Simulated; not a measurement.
# Amorphous silicon: ring sizes

Amorphous silicon at 2.23 g/cm³. 164 atoms were held at 3500 K as a melt, then quenched to 500 K at 200 K/ps, with Tersoff's potential (1989). After that the atoms were relaxed with revPBE in the fixed cell. The density was set from the start.

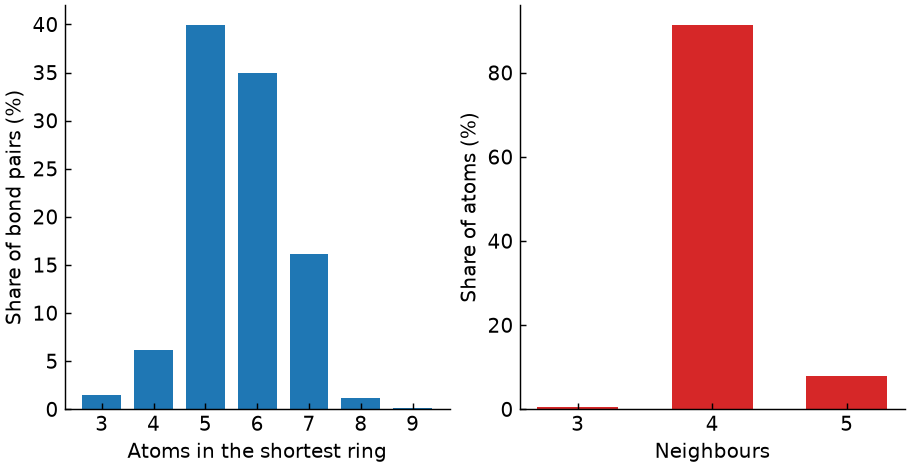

For every two bonds that meet at an atom, the left panel takes the smallest closed loop of bonds that runs through both. In crystalline silicon, germanium and diamond this is always a ring of six. Here 35 % of the pairs close in six atoms, 40 % in five and 16 % in seven. 91 % of the atoms have four neighbours, 8 % five and 1 % three. Odd rings can't occur in a diamond lattice, so they measure how far the network is from a crystal. Carefully made models of amorphous silicon and germanium hold more sixes than fives; so fast a quench doesn't get there.

Values given without a source come from calculations.

Cost of the run (relaxation of atoms, revPBE, Si, 164 atoms, k-mesh 1×1×1, cutoff 420 eV): 33 min of wall time on 4 threads of Arm Neoverse V2, shared host.
